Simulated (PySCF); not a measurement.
# NMR shielding calculation of C₇H₁₀

System: C₇H₁₀, SMILES C=C=C(C)C1CC1.
Method: GIAO BLYP/pcSseg-0 NMR shielding, non-relativistic, gas phase (PySCF 2.14.0).

The geometry comes from this level: GFN2-xTB. Figures and captions count atoms from 1; the log counts them from 0 in places.

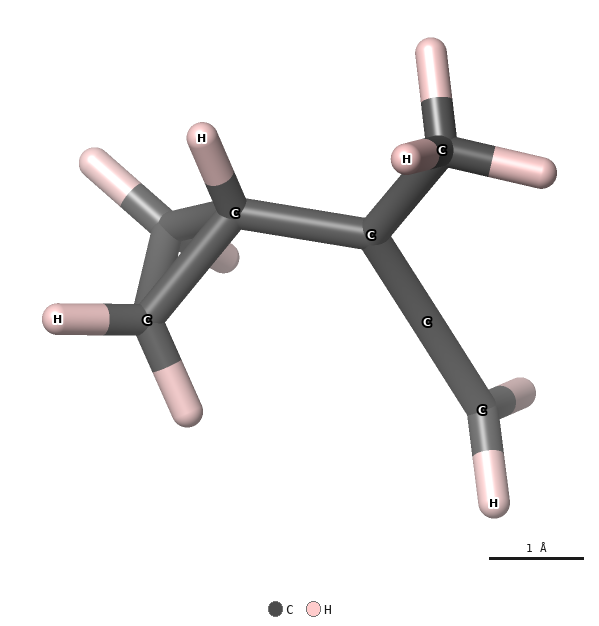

Figure 1. The structure as given in the input (stick view, seen at a tilt).

Input file:
```
{"job": {"kind": "nmr", "xc": "BLYP", "basis": "pcSseg-0", "pop": true}, "charge": 0, "multiplicity": 1}
C     -1.986832    -1.603620    -0.048435
C     -1.246013    -0.541578    -0.068283
C     -0.497134     0.524305    -0.088638
C     -1.089834     1.900232    -0.234883
C      0.983730     0.459964     0.031980
C      1.626022    -0.557203     0.936912
C      1.741576    -0.705025    -0.544651
H     -2.247495    -2.136436    -0.951103
H     -2.388309    -2.004379     0.870756
H     -2.172843     1.849007    -0.310544
H     -0.825579     2.513751     0.626432
H     -0.697003     2.382912    -1.129441
H      1.460842     1.430646    -0.027549
H      2.501342    -0.266178     1.498414
H      0.970564    -1.235291     1.461797
H      2.697035    -0.517453    -1.011677
H      1.162931    -1.481623    -1.020997
```

The first line tells a small driver script what to run in PySCF; the rest is the geometry in Å.

Run as:
```bash
OMP_NUM_THREADS=1 python <driver script> task.json out
```

Output:
```
coarse grid: 13808 points
cycle   1  E = -271.9161786041  dE =  6.667e-01  |g| = 4.878e-01  |ddm| = 4.264e+00
cycle   2  E = -271.8745800730  dE =  4.160e-02  |g| = 6.303e-01  |ddm| = 1.433e+00
cycle   3  E = -271.9829708018  dE = -1.084e-01  |g| = 6.095e-02  |ddm| = 8.562e-01
cycle   4  E = -271.9833559385  dE = -3.851e-04  |g| = 4.940e-02  |ddm| = 1.449e-01
cycle   5  E = -271.9840402806  dE = -6.843e-04  |g| = 1.143e-02  |ddm| = 6.834e-02
cycle   6  E = -271.9840732759  dE = -3.300e-05  |g| = 2.054e-03  |ddm| = 1.833e-02
cycle   7  E = -271.9840743975  dE = -1.122e-06  |g| = 6.422e-04  |ddm| = 4.882e-03
final grid: 132176 points
cycle   8  E = -271.9429270629  dE = -2.759e-05  |g| = 6.674e-03  |ddm| = 4.138e-02
cycle   9  E = -271.9429177383  dE =  9.325e-06  |g| = 8.884e-03  |ddm| = 1.884e-02
cycle  10  E = -271.9429380757  dE = -2.034e-05  |g| = 1.353e-03  |ddm| = 1.209e-02
cycle  11  E = -271.9429385744  dE = -4.987e-07  |g| = 3.425e-04  |ddm| = 2.074e-03
cycle  12  E = -271.9429386026  dE = -2.816e-08  |g| = 1.022e-04  |ddm| = 4.890e-04
cycle  13  E = -271.9429386053  dE = -2.740e-09  |g| = 1.283e-05  |ddm| = 1.647e-04
cycle  14  E = -271.9429386053  dE = -6.594e-12  |g| = 1.329e-05  |ddm| = 3.247e-05
```

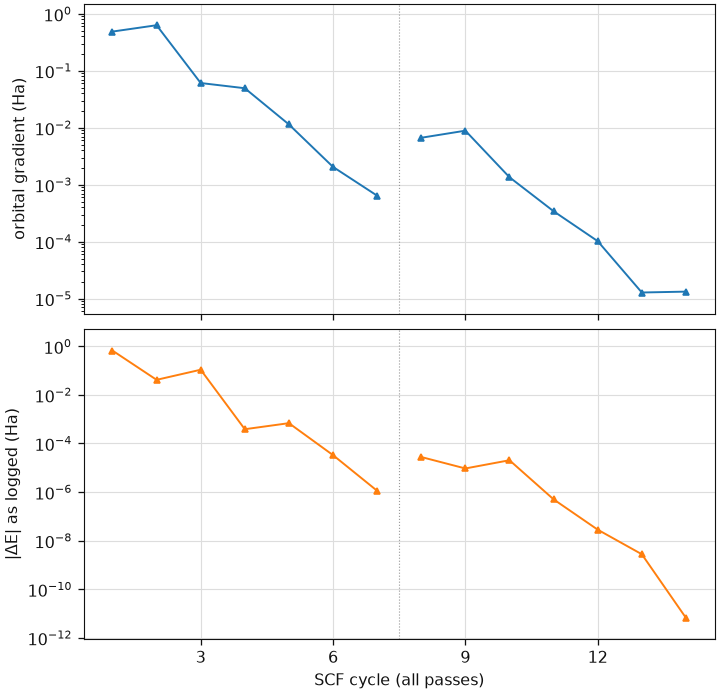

Figure 2. Convergence of the self-consistent field: orbital gradient and size of the energy change against the SCF cycle. The dotted line marks the change from a coarse to the final integration grid. The first 7 cycles use a coarse grid, the final grid takes over at cycle 8, and the field converges after 14 cycles in all.

```
converged SCF energy = -271.9429386053

GIAO shielding tensors (ppm)
atom      isotropic    diamagn.    paramagn.     s11        s22        s33       span
  0 C      105.313     256.730    -151.417     18.658    127.205    170.077    151.419
  1 C      -28.618     277.192    -305.810    -60.915    -18.321     -6.618     54.296
  2 C       76.871     259.953    -183.082      1.255     78.902    150.457    149.202
  3 C      160.019     241.963     -81.944    142.830    154.311    182.915     40.084
  4 C      170.893     249.372     -78.479    140.765    152.746    219.168     78.403
  5 C      170.721     252.613     -81.892    135.530    174.591    202.041     66.511
  6 C      171.256     252.591     -81.335    136.594    174.822    202.352     65.757
  7 H       28.475      29.925      -1.450     26.375     26.779     32.271      5.896
  8 H       28.481      29.962      -1.481     26.370     26.797     32.277      5.907
  9 H       31.408      28.376       3.032     27.261     29.856     37.108      9.847
 10 H       31.062      28.664       2.398     27.026     29.647     36.513      9.488
 11 H       31.069      28.657       2.412     27.056     29.621     36.528      9.472
 12 H       32.684      33.117      -0.433     25.639     32.056     40.358     14.720
 13 H       32.147      32.706      -0.559     26.938     28.460     41.043     14.105
 14 H       32.604      31.977       0.628     27.111     31.567     39.135     12.024
 15 H       32.159      32.696      -0.537     26.942     28.477     41.058     14.116
 16 H       32.580      32.001       0.580     27.005     31.580     39.156     12.152
```

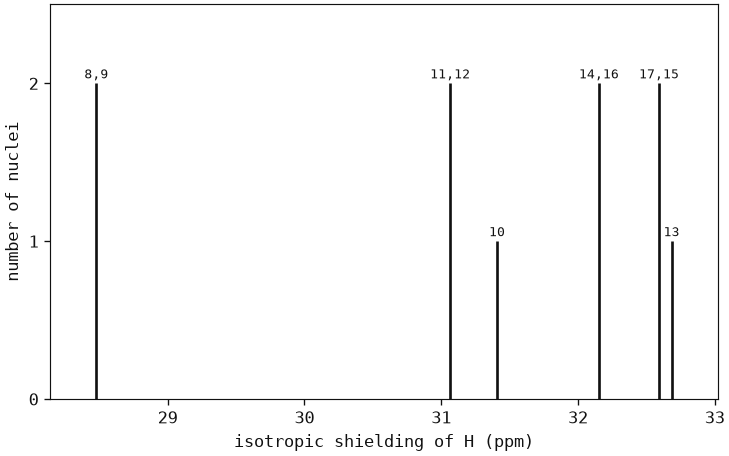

Figure 3. Isotropic shieldings of the hydrogen nuclei in this fixed geometry, labelled by atom number; shielding grows to the right, so chemical shift grows to the left. The least shielded is H8 (28.5 ppm), the most shielded H13 (32.7 ppm).

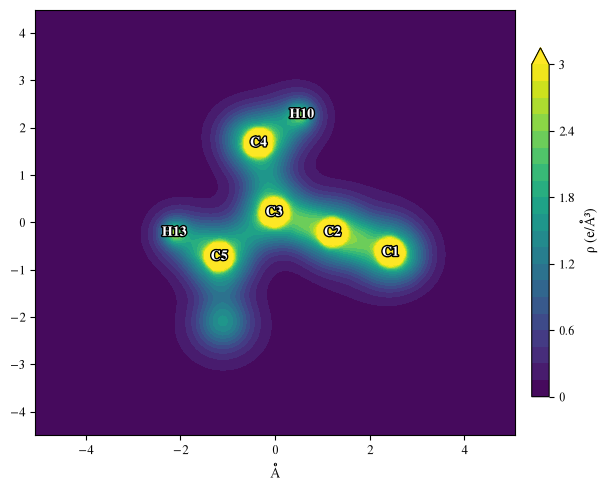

Figure 4. Total electron density on the plane of atoms C3, C4 and H10. Atoms in the plane: C and H. C–C (1.49 Å): ρ at the midpoint is about 1.7 e/Å³.

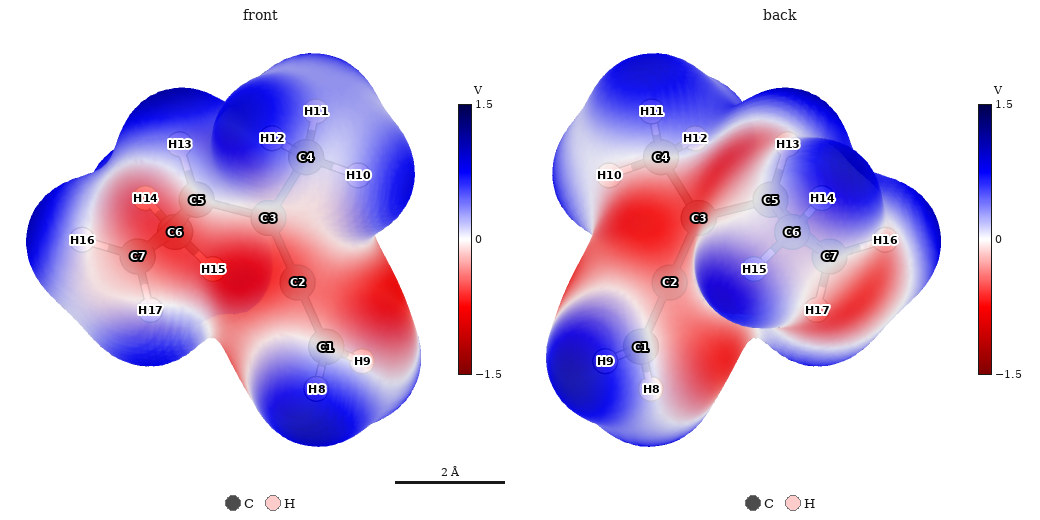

Figure 5. The molecular electrostatic potential painted on the density surface at 0.004 e/bohr³, seen at a tilt and from behind; the colour scale runs from red (negative) to blue (positive).

Results in brief:

- outcome: converged
- total energy: −271.942939 hartree
- HOMO: −5.24 eV
- LUMO: −0.07 eV
- dipole moment: 0.54 D
- isotropic shielding, C: −28.6 to 171.3 ppm
- isotropic shielding, H: 28.5 to 32.7 ppm
- hardware: 1 CPU thread, shared host
- wall time: 17 s
- peak memory: 0.46 GiB

Settings noted for this run: BLYP/pcSseg-0.

Hardware: one thread of Arm Neoverse V1. The machine was shared with other jobs.
